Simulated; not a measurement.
# Molecular dynamics of CH₅BrFNSi (part 1 of 3)

The run: molecular dynamics of CH₅BrFNSi. Method and program: RKS PBE0-D4/def2-SVP.

It belongs to a series of runs on one base structure; here: dynamics from the highest image of the converged band. Figures and captions count atoms from 1; the log counts them from 0 in places.

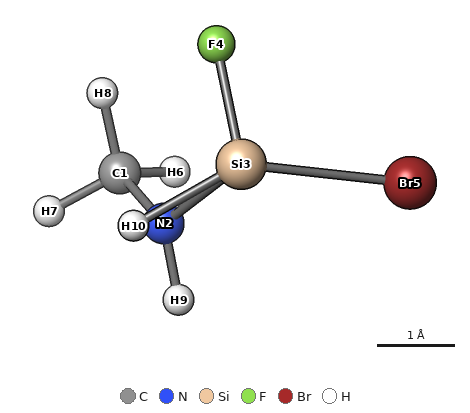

Fig. 1: The structure as given in the input (ball-and-stick view, seen at a tilt; atoms are numbered from 1 in the order of the input). Bond lengths as drawn: Br–Si 2.26 Å, C–H 1.10 Å, C–N 1.45 Å, F–Si 1.64 Å, H–N 1.02 Å, H–Si 1.62 Å and N–Si 1.85 Å.

### Input
```yaml
crystal:
  periodic: [false, false, false]
  atoms:
    - { symbol: C, position_ang: [-1.179506, -0.041377, -0.546262] }
    - { symbol: "N", position_ang: [0.146496, -0.558231, -0.251561] }
    - { symbol: Si, position_ang: [1.34808, 0.080902, 1.003595] }
    - { symbol: F, position_ang: [0.310514, 1.048165, 1.821418] }
    - { symbol: Br, position_ang: [2.795059, 1.514275, 0.015785] }
    - { symbol: H, position_ang: [-1.134593, 0.753561, -1.310103] }
    - { symbol: H, position_ang: [-1.850946, -0.836924, -0.901571] }
    - { symbol: H, position_ang: [-1.596376, 0.399535, 0.369347] }
    - { symbol: H, position_ang: [0.593209, -1.041766, -1.032526] }
    - { symbol: H, position_ang: [0.651063, -1.369341, 0.83478] }
basis:
  gaussian: { orbitals: def2-SVP }
hamiltonian:
  xc: pbe0
  dispersion: d4
md:
  timestep: 0.5
  n_steps: 200
  ensemble: nve
  temperature: 300.0
  initial_velocities: maxwell_boltzmann
  seed: 9840
```

Hardware: 2 threads of AMD EPYC (Zen 5), 16 GiB of memory available, shared host.

Launched with:
```bash
dft run input.yaml --threads 2 --pin off --max-ram 3072MiB --backend cpu --events-out ev --progress --plain --runs-dir out
```

### Output
```
Engine: dft, x86_64-unknown-linux-gnu
Functional definition: PBE0
  parameter a = 0.25
  parameter kappa = 0.804
  parameter beta = 0.06672455060314922
  exchange = (1 - a)*pbe_x(kappa = kappa, mu = beta*pi^2/3) + a*exact_x
  correlation = pbe_c(beta = beta)
1241 factors; integrals over basis functions are off by at most 3.1e-4 eV
mean field evaluation 1: about -83211.6653 eV, gradient 5.4e1 eV
mean field evaluation 2: about -83195.1880 eV, gradient 9.7e1 eV
mean field evaluation 4: about -83217.9159 eV, gradient 6.9e0 eV
mean field evaluation 8: about -83218.0207 eV, gradient 5.5e-1 eV
mean field evaluation 16: about -83218.0214 eV, gradient 4.4e-5 eV
mean field -83218.02135691 eV, -3058.2058776657 hartree, gradient 4.5e-5 eV, S^2 0.000000; 0 other end points of the search recorded, 0 dependent functions left out
the calculation of the forces begins
reference -83218.02138432 eV, -3058.2058786728 hartree; 38, 38 occupied and 79, 79 virtual orbitals, 1241 factors
md step     0: t =     0.00 fs  T =   300.0 K  F+E_penalty+E_count = -83218.22363624 eV  E_kin = 0.310224 eV  conserved = -83217.91341224 eV  (28 SCF iters)
these checks for a lower state are left out or cut short: starts, cluster_reference, orbital_swaps, neighbouring_geometries, increment
1241 factors; integrals over basis functions are off by at most 3.1e-4 eV
mean field -83218.01782639 eV, -3058.2057479212 hartree, gradient 9.1e-6 eV, S^2 0.000000; 0 other end points of the search recorded, 0 dependent functions left out
the calculation of the forces begins
reference -83218.01785378 eV, -3058.2057489281 hartree; 38, 38 occupied and 79, 79 virtual orbitals, 1241 factors
md step     1: t =     0.50 fs  T =   296.6 K  F+E_penalty+E_count = -83218.22004945 eV  E_kin = 0.306694 eV  conserved = -83217.91335510 eV  (30 SCF iters)
[... from here on the SCF iterations and repeated set-up lines of each step are left out, up to the last step ...]
md step     2: t =     1.00 fs  T =   287.0 K  F+E_penalty+E_count = -83218.21005102 eV  E_kin = 0.296817 eV  conserved = -83217.91323434 eV  (30 SCF iters)
md step     3: t =     1.50 fs  T =   273.1 K  F+E_penalty+E_count = -83218.19549723 eV  E_kin = 0.282416 eV  conserved = -83217.91308166 eV  (30 SCF iters)
md step     4: t =     2.00 fs  T =   257.1 K  F+E_penalty+E_count = -83218.17877283 eV  E_kin = 0.265842 eV  conserved = -83217.91293084 eV  (30 SCF iters)
md step     5: t =     2.50 fs  T =   241.2 K  F+E_penalty+E_count = -83218.16225730 eV  E_kin = 0.249448 eV  conserved = -83217.91280910 eV  (30 SCF iters)
md step     6: t =     3.00 fs  T =   227.4 K  F+E_penalty+E_count = -83218.14788708 eV  E_kin = 0.235154 eV  conserved = -83217.91273304 eV  (30 SCF iters)
md step     7: t =     3.50 fs  T =   216.8 K  F+E_penalty+E_count = -83218.13687740 eV  E_kin = 0.224169 eV  conserved = -83217.91270853 eV  (30 SCF iters)
md step     8: t =     4.00 fs  T =   209.8 K  F+E_penalty+E_count = -83218.12962787 eV  E_kin = 0.216898 eV  conserved = -83217.91272940 eV  (30 SCF iters)
md step     9: t =     4.50 fs  T =   206.0 K  F+E_penalty+E_count = -83218.12582365 eV  E_kin = 0.213047 eV  conserved = -83217.91277676 eV  (30 SCF iters)
md step    10: t =     5.00 fs  T =   204.9 K  F+E_penalty+E_count = -83218.12473112 eV  E_kin = 0.211907 eV  conserved = -83217.91282389 eV  (31 SCF iters)
md step    11: t =     5.50 fs  T =   205.8 K  F+E_penalty+E_count = -83218.12564114 eV  E_kin = 0.212803 eV  conserved = -83217.91283784 eV  (30 SCF iters)
md step    12: t =     6.00 fs  T =   208.5 K  F+E_penalty+E_count = -83218.12838396 eV  E_kin = 0.215593 eV  conserved = -83217.91279089 eV  (30 SCF iters)
md step    13: t =     6.50 fs  T =   213.8 K  F+E_penalty+E_count = -83218.13375817 eV  E_kin = 0.221087 eV  conserved = -83217.91267118 eV  (30 SCF iters)
md step    14: t =     7.00 fs  T =   223.6 K  F+E_penalty+E_count = -83218.14369920 eV  E_kin = 0.231206 eV  conserved = -83217.91249314 eV  (31 SCF iters)
md step    15: t =     7.50 fs  T =   240.6 K  F+E_penalty+E_count = -83218.16104872 eV  E_kin = 0.248752 eV  conserved = -83217.91229704 eV  (30 SCF iters)
md step    16: t =     8.00 fs  T =   267.7 K  F+E_penalty+E_count = -83218.18893513 eV  E_kin = 0.276800 eV  conserved = -83217.91213464 eV  (31 SCF iters)
md step    17: t =     8.50 fs  T =   307.4 K  F+E_penalty+E_count = -83218.22997596 eV  E_kin = 0.317927 eV  conserved = -83217.91204913 eV  (30 SCF iters)
md step    18: t =     9.00 fs  T =   361.3 K  F+E_penalty+E_count = -83218.28563409 eV  E_kin = 0.373580 eV  conserved = -83217.91205376 eV  (28 SCF iters)
md step    19: t =     9.50 fs  T =   429.3 K  F+E_penalty+E_count = -83218.35602706 eV  E_kin = 0.443899 eV  conserved = -83217.91212831 eV  (31 SCF iters)
md step    20: t =    10.00 fs  T =   510.6 K  F+E_penalty+E_count = -83218.44025080 eV  E_kin = 0.528019 eV  conserved = -83217.91223206 eV  (31 SCF iters, 3 dispersion substeps)
md step    21: t =    10.50 fs  T =   604.1 K  F+E_penalty+E_count = -83218.53701787 eV  E_kin = 0.624691 eV  conserved = -83217.91232651 eV  (29 SCF iters, 3 dispersion substeps)
md step    22: t =    11.00 fs  T =   708.7 K  F+E_penalty+E_count = -83218.64527325 eV  E_kin = 0.732880 eV  conserved = -83217.91239354 eV  (29 SCF iters, 3 dispersion substeps)
md step    23: t =    11.50 fs  T =   824.0 K  F+E_penalty+E_count = -83218.76450750 eV  E_kin = 0.852066 eV  conserved = -83217.91244104 eV  (30 SCF iters, 3 dispersion substeps)
md step    24: t =    12.00 fs  T =   949.8 K  F+E_penalty+E_count = -83218.89466520 eV  E_kin = 0.982167 eV  conserved = -83217.91249822 eV  (30 SCF iters, 3 dispersion substeps)
md step    25: t =    12.50 fs  T =  1086.1 K  F+E_penalty+E_count = -83219.03571497 eV  E_kin = 1.123112 eV  conserved = -83217.91260342 eV  (29 SCF iters, 3 dispersion substeps)
md step    26: t =    13.00 fs  T =  1232.3 K  F+E_penalty+E_count = -83219.18705268 eV  E_kin = 1.274259 eV  conserved = -83217.91279396 eV  (30 SCF iters, 3 dispersion substeps)
md step    27: t =    13.50 fs  T =  1386.6 K  F+E_penalty+E_count = -83219.34691889 eV  E_kin = 1.433825 eV  conserved = -83217.91309385 eV  (29 SCF iters, 3 dispersion substeps)
md step    28: t =    14.00 fs  T =  1545.8 K  F+E_penalty+E_count = -83219.51200524 eV  E_kin = 1.598501 eV  conserved = -83217.91350467 eV  (30 SCF iters, 3 dispersion substeps)
md step    29: t =    14.50 fs  T =  1705.3 K  F+E_penalty+E_count = -83219.67738170 eV  E_kin = 1.763377 eV  conserved = -83217.91400467 eV  (29 SCF iters, 3 dispersion substeps)
md step    30: t =    15.00 fs  T =  1858.9 K  F+E_penalty+E_count = -83219.83678724 eV  E_kin = 1.922238 eV  conserved = -83217.91454928 eV  (30 SCF iters, 3 dispersion substeps)
md step    31: t =    15.50 fs  T =  2000.0 K  F+E_penalty+E_count = -83219.98326108 eV  E_kin = 2.068182 eV  conserved = -83217.91507870 eV  (29 SCF iters, 3 dispersion substeps)
md step    32: t =    16.00 fs  T =  2122.2 K  F+E_penalty+E_count = -83220.11001015 eV  E_kin = 2.194481 eV  conserved = -83217.91552918 eV  (29 SCF iters, 3 dispersion substeps)
md step    33: t =    16.50 fs  T =  2219.9 K  F+E_penalty+E_count = -83220.21135763 eV  E_kin = 2.295515 eV  conserved = -83217.91584288 eV  (29 SCF iters, 3 dispersion substeps)
md step    34: t =    17.00 fs  T =  2289.6 K  F+E_penalty+E_count = -83220.28360035 eV  E_kin = 2.367620 eV  conserved = -83217.91598013 eV  (30 SCF iters, 3 dispersion substeps)
md step    35: t =    17.50 fs  T =  2330.2 K  F+E_penalty+E_count = -83220.32558698 eV  E_kin = 2.409656 eV  conserved = -83217.91593081 eV  (30 SCF iters, 3 dispersion substeps)
md step    36: t =    18.00 fs  T =  2343.3 K  F+E_penalty+E_count = -83220.33884846 eV  E_kin = 2.423127 eV  conserved = -83217.91572143 eV  (29 SCF iters, 3 dispersion substeps)
md step    37: t =    18.50 fs  T =  2332.3 K  F+E_penalty+E_count = -83220.32717969 eV  E_kin = 2.411768 eV  conserved = -83217.91541169 eV  (27 SCF iters, 3 dispersion substeps)
md step    38: t =    19.00 fs  T =  2302.2 K  F+E_penalty+E_count = -83220.29572840 eV  E_kin = 2.380646 eV  conserved = -83217.91508283 eV  (28 SCF iters, 3 dispersion substeps)
md step    39: t =    19.50 fs  T =  2258.0 K  F+E_penalty+E_count = -83220.24979200 eV  E_kin = 2.334982 eV  conserved = -83217.91481046 eV  (28 SCF iters, 3 dispersion substeps)
md step    40: t =    20.00 fs  T =  2203.9 K  F+E_penalty+E_count = -83220.19368713 eV  E_kin = 2.279048 eV  conserved = -83217.91463880 eV  (28 SCF iters, 3 dispersion substeps)
md step    41: t =    20.50 fs  T =  2142.5 K  F+E_penalty+E_count = -83220.13008544 eV  E_kin = 2.215521 eV  conserved = -83217.91456470 eV  (32 SCF iters, 3 dispersion substeps)
md step    42: t =    21.00 fs  T =  2074.8 K  F+E_penalty+E_count = -83220.06004929 eV  E_kin = 2.145504 eV  conserved = -83217.91454517 eV  (32 SCF iters, 3 dispersion substeps)
md step    43: t =    21.50 fs  T =  2001.0 K  F+E_penalty+E_count = -83219.98369301 eV  E_kin = 2.069170 eV  conserved = -83217.91452278 eV  (31 SCF iters, 3 dispersion substeps)
md step    44: t =    22.00 fs  T =  1921.2 K  F+E_penalty+E_count = -83219.90111761 eV  E_kin = 1.986664 eV  conserved = -83217.91445346 eV  (32 SCF iters, 3 dispersion substeps)
md step    45: t =    22.50 fs  T =  1836.3 K  F+E_penalty+E_count = -83219.81316934 eV  E_kin = 1.898851 eV  conserved = -83217.91431883 eV  (32 SCF iters, 3 dispersion substeps)
md step    46: t =    23.00 fs  T =  1748.0 K  F+E_penalty+E_count = -83219.72174288 eV  E_kin = 1.807612 eV  conserved = -83217.91413043 eV  (32 SCF iters, 3 dispersion substeps)
md step    47: t =    23.50 fs  T =  1659.1 K  F+E_penalty+E_count = -83219.62959628 eV  E_kin = 1.715676 eV  conserved = -83217.91392017 eV  (32 SCF iters, 3 dispersion substeps)
md step    48: t =    24.00 fs  T =  1572.5 K  F+E_penalty+E_count = -83219.53984482 eV  E_kin = 1.626119 eV  conserved = -83217.91372592 eV  (32 SCF iters, 3 dispersion substeps)
md step    49: t =    24.50 fs  T =  1491.0 K  F+E_penalty+E_count = -83219.45535354 eV  E_kin = 1.541773 eV  conserved = -83217.91358041 eV  (32 SCF iters, 3 dispersion substeps)
md step    50: t =    25.00 fs  T =  1416.4 K  F+E_penalty+E_count = -83219.37821691 eV  E_kin = 1.464712 eV  conserved = -83217.91350536 eV  (31 SCF iters, 3 dispersion substeps)
md step    51: t =    25.50 fs  T =  1349.9 K  F+E_penalty+E_count = -83219.30943585 eV  E_kin = 1.395926 eV  conserved = -83217.91350982 eV  (32 SCF iters, 3 dispersion substeps)
md step    52: t =    26.00 fs  T =  1291.2 K  F+E_penalty+E_count = -83219.24878981 eV  E_kin = 1.335196 eV  conserved = -83217.91359399 eV  (32 SCF iters, 3 dispersion substeps)
md step    53: t =    26.50 fs  T =  1238.8 K  F+E_penalty+E_count = -83219.19480229 eV  E_kin = 1.281051 eV  conserved = -83217.91375132 eV  (32 SCF iters, 3 dispersion substeps)
md step    54: t =    27.00 fs  T =  1190.3 K  F+E_penalty+E_count = -83219.14479316 eV  E_kin = 1.230827 eV  conserved = -83217.91396579 eV  (32 SCF iters, 3 dispersion substeps)
md step    55: t =    27.50 fs  T =  1142.1 K  F+E_penalty+E_count = -83219.09521835 eV  E_kin = 1.181003 eV  conserved = -83217.91421497 eV  (29 SCF iters, 3 dispersion substeps)
md step    56: t =    28.00 fs  T =  1090.6 K  F+E_penalty+E_count = -83219.04228570 eV  E_kin = 1.127802 eV  conserved = -83217.91448335 eV  (32 SCF iters, 3 dispersion substeps)
md step    57: t =    28.50 fs  T =  1032.4 K  F+E_penalty+E_count = -83218.98230684 eV  E_kin = 1.067537 eV  conserved = -83217.91477010 eV  (32 SCF iters, 3 dispersion substeps)
md step    58: t =    29.00 fs  T =   963.6 K  F+E_penalty+E_count = -83218.91153192 eV  E_kin = 0.996462 eV  conserved = -83217.91507011 eV  (32 SCF iters, 3 dispersion substeps)
md step    59: t =    29.50 fs  T =   880.8 K  F+E_penalty+E_count = -83218.82617648 eV  E_kin = 0.910834 eV  conserved = -83217.91534201 eV  (32 SCF iters, 3 dispersion substeps)
md step    60: t =    30.00 fs  T =   781.2 K  F+E_penalty+E_count = -83218.72326100 eV  E_kin = 0.807781 eV  conserved = -83217.91547979 eV  (32 SCF iters, 3 dispersion substeps)
md step    61: t =    30.50 fs  T =   664.5 K  F+E_penalty+E_count = -83218.60241343 eV  E_kin = 0.687109 eV  conserved = -83217.91530409 eV  (33 SCF iters, 3 dispersion substeps)
md step    62: t =    31.00 fs  T =   535.7 K  F+E_penalty+E_count = -83218.46860622 eV  E_kin = 0.554002 eV  conserved = -83217.91460457 eV  (32 SCF iters, 3 dispersion substeps)
md step    63: t =    31.50 fs  T =   407.9 K  F+E_penalty+E_count = -83218.33505483 eV  E_kin = 0.421766 eV  conserved = -83217.91328859 eV  (33 SCF iters, 3 dispersion substeps)
md step    64: t =    32.00 fs  T =   302.2 K  F+E_penalty+E_count = -83218.22410816 eV  E_kin = 0.312536 eV  conserved = -83217.91157188 eV  (33 SCF iters, 3 dispersion substeps)
md step    65: t =    32.50 fs  T =   245.0 K  F+E_penalty+E_count = -83218.16342758 eV  E_kin = 0.253372 eV  conserved = -83217.91005517 eV  (34 SCF iters, 3 dispersion substeps)
md step    66: t =    33.00 fs  T =   258.4 K  F+E_penalty+E_count = -83218.17671194 eV  E_kin = 0.267237 eV  conserved = -83217.90947456 eV  (34 SCF iters, 3 dispersion substeps)
md step    67: t =    33.50 fs  T =   350.7 K  F+E_penalty+E_count = -83218.27281561 eV  E_kin = 0.362604 eV  conserved = -83217.91021147 eV  (32 SCF iters, 3 dispersion substeps)
md step    68: t =    34.00 fs  T =   510.9 K  F+E_penalty+E_count = -83218.44029941 eV  E_kin = 0.528313 eV  conserved = -83217.91198613 eV  (32 SCF iters, 3 dispersion substeps)
md step    69: t =    34.50 fs  T =   713.3 K  F+E_penalty+E_count = -83218.65166244 eV  E_kin = 0.737605 eV  conserved = -83217.91405694 eV  (32 SCF iters, 3 dispersion substeps)
md step    70: t =    35.00 fs  T =   927.0 K  F+E_penalty+E_count = -83218.87436227 eV  E_kin = 0.958644 eV  conserved = -83217.91571867 eV  (32 SCF iters, 3 dispersion substeps)
md step    71: t =    35.50 fs  T =  1126.4 K  F+E_penalty+E_count = -83219.08147714 eV  E_kin = 1.164830 eV  conserved = -83217.91664759 eV  (32 SCF iters, 3 dispersion substeps)
md step    72: t =    36.00 fs  T =  1295.9 K  F+E_penalty+E_count = -83219.25693742 eV  E_kin = 1.340042 eV  conserved = -83217.91689590 eV  (32 SCF iters, 3 dispersion substeps)
md step    73: t =    36.50 fs  T =  1429.7 K  F+E_penalty+E_count = -83219.39514417 eV  E_kin = 1.478443 eV  conserved = -83217.91670144 eV  (29 SCF iters, 3 dispersion substeps)
md step    74: t =    37.00 fs  T =  1529.2 K  F+E_penalty+E_count = -83219.49761167 eV  E_kin = 1.581297 eV  conserved = -83217.91631438 eV  (32 SCF iters, 3 dispersion substeps)
md step    75: t =    37.50 fs  T =  1598.8 K  F+E_penalty+E_count = -83219.56919006 eV  E_kin = 1.653293 eV  conserved = -83217.91589713 eV  (32 SCF iters, 3 dispersion substeps)
md step    76: t =    38.00 fs  T =  1643.7 K  F+E_penalty+E_count = -83219.61526900 eV  E_kin = 1.699754 eV  conserved = -83217.91551496 eV  (32 SCF iters, 3 dispersion substeps)
md step    77: t =    38.50 fs  T =  1668.6 K  F+E_penalty+E_count = -83219.64062241 eV  E_kin = 1.725458 eV  conserved = -83217.91516400 eV  (32 SCF iters, 3 dispersion substeps)
md step    78: t =    39.00 fs  T =  1678.0 K  F+E_penalty+E_count = -83219.65000780 eV  E_kin = 1.735178 eV  conserved = -83217.91483029 eV  (32 SCF iters, 3 dispersion substeps)
md step    79: t =    39.50 fs  T =  1676.8 K  F+E_penalty+E_count = -83219.64848274 eV  E_kin = 1.733969 eV  conserved = -83217.91451412 eV  (32 SCF iters, 3 dispersion substeps)
md step    80: t =    40.00 fs  T =  1669.5 K  F+E_penalty+E_count = -83219.64059817 eV  E_kin = 1.726395 eV  conserved = -83217.91420311 eV  (32 SCF iters, 3 dispersion substeps)
md step    81: t =    40.50 fs  T =  1660.1 K  F+E_penalty+E_count = -83219.63061578 eV  E_kin = 1.716710 eV  conserved = -83217.91390595 eV  (32 SCF iters, 3 dispersion substeps)
md step    82: t =    41.00 fs  T =  1653.0 K  F+E_penalty+E_count = -83219.62298868 eV  E_kin = 1.709315 eV  conserved = -83217.91367348 eV  (32 SCF iters, 3 dispersion substeps)
md step    83: t =    41.50 fs  T =  1651.6 K  F+E_penalty+E_count = -83219.62144520 eV  E_kin = 1.707901 eV  conserved = -83217.91354417 eV  (32 SCF iters, 3 dispersion substeps)
md step    84: t =    42.00 fs  T =  1658.1 K  F+E_penalty+E_count = -83219.62809286 eV  E_kin = 1.714567 eV  conserved = -83217.91352560 eV  (32 SCF iters, 3 dispersion substeps)
md step    85: t =    42.50 fs  T =  1672.7 K  F+E_penalty+E_count = -83219.64326825 eV  E_kin = 1.729674 eV  conserved = -83217.91359380 eV  (32 SCF iters, 3 dispersion substeps)
md step    86: t =    43.00 fs  T =  1694.5 K  F+E_penalty+E_count = -83219.66593811 eV  E_kin = 1.752233 eV  conserved = -83217.91370531 eV  (32 SCF iters, 3 dispersion substeps)
md step    87: t =    43.50 fs  T =  1721.9 K  F+E_penalty+E_count = -83219.69439474 eV  E_kin = 1.780580 eV  conserved = -83217.91381501 eV  (32 SCF iters, 3 dispersion substeps)
md step    88: t =    44.00 fs  T =  1753.3 K  F+E_penalty+E_count = -83219.72697222 eV  E_kin = 1.813081 eV  conserved = -83217.91389119 eV  (32 SCF iters, 3 dispersion substeps)
md step    89: t =    44.50 fs  T =  1787.7 K  F+E_penalty+E_count = -83219.76253241 eV  E_kin = 1.848603 eV  conserved = -83217.91392964 eV  (32 SCF iters, 3 dispersion substeps)
md step    90: t =    45.00 fs  T =  1824.4 K  F+E_penalty+E_count = -83219.80055182 eV  E_kin = 1.886604 eV  conserved = -83217.91394762 eV  (31 SCF iters, 3 dispersion substeps)
md step    91: t =    45.50 fs  T =  1863.3 K  F+E_penalty+E_count = -83219.84082802 eV  E_kin = 1.926848 eV  conserved = -83217.91397973 eV  (25 SCF iters, 3 dispersion substeps)
md step    92: t =    46.00 fs  T =  1904.0 K  F+E_penalty+E_count = -83219.88291510 eV  E_kin = 1.968850 eV  conserved = -83217.91406505 eV  (26 SCF iters, 3 dispersion substeps)
md step    93: t =    46.50 fs  T =  1945.0 K  F+E_penalty+E_count = -83219.92554447 eV  E_kin = 2.011315 eV  conserved = -83217.91422954 eV  (25 SCF iters, 3 dispersion substeps)
md step    94: t =    47.00 fs  T =  1984.3 K  F+E_penalty+E_count = -83219.96642658 eV  E_kin = 2.051948 eV  conserved = -83217.91447814 eV  (25 SCF iters, 3 dispersion substeps)
md step    95: t =    47.50 fs  T =  2018.7 K  F+E_penalty+E_count = -83220.00233927 eV  E_kin = 2.087522 eV  conserved = -83217.91481755 eV  (25 SCF iters, 3 dispersion substeps)
md step    96: t =    48.00 fs  T =  2043.7 K  F+E_penalty+E_count = -83220.02859522 eV  E_kin = 2.113347 eV  conserved = -83217.91524851 eV  (25 SCF iters, 3 dispersion substeps)
md step    97: t =    48.50 fs  T =  2053.0 K  F+E_penalty+E_count = -83220.03869114 eV  E_kin = 2.122968 eV  conserved = -83217.91572327 eV  (26 SCF iters, 3 dispersion substeps)
md step    98: t =    49.00 fs  T =  2039.7 K  F+E_penalty+E_count = -83220.02538561 eV  E_kin = 2.109215 eV  conserved = -83217.91617096 eV  (25 SCF iters, 3 dispersion substeps)
md step    99: t =    49.50 fs  T =  1997.5 K  F+E_penalty+E_count = -83219.98211382 eV  E_kin = 2.065600 eV  conserved = -83217.91651413 eV  (29 SCF iters, 3 dispersion substeps)
md step   100: t =    50.00 fs  T =  1921.7 K  F+E_penalty+E_count = -83219.90390891 eV  E_kin = 1.987235 eV  conserved = -83217.91667432 eV  (29 SCF iters, 3 dispersion substeps)
md step   101: t =    50.50 fs  T =  1810.0 K  F+E_penalty+E_count = -83219.78829039 eV  E_kin = 1.871715 eV  conserved = -83217.91657492 eV  (29 SCF iters, 3 dispersion substeps)
md step   102: t =    51.00 fs  T =  1663.6 K  F+E_penalty+E_count = -83219.63640561 eV  E_kin = 1.720245 eV  conserved = -83217.91616107 eV  (29 SCF iters, 3 dispersion substeps)
md step   103: t =    51.50 fs  T =  1487.8 K  F+E_penalty+E_count = -83219.45394014 eV  E_kin = 1.538507 eV  conserved = -83217.91543283 eV  (29 SCF iters, 3 dispersion substeps)
```

Timing: the PBE0-D4/def2-SVP dynamics run behind this (10 atoms in its input) took 4.5 min on 2 threads of AMD EPYC 9R45 (Zen 5). The machine was shared, and the program was a development build.
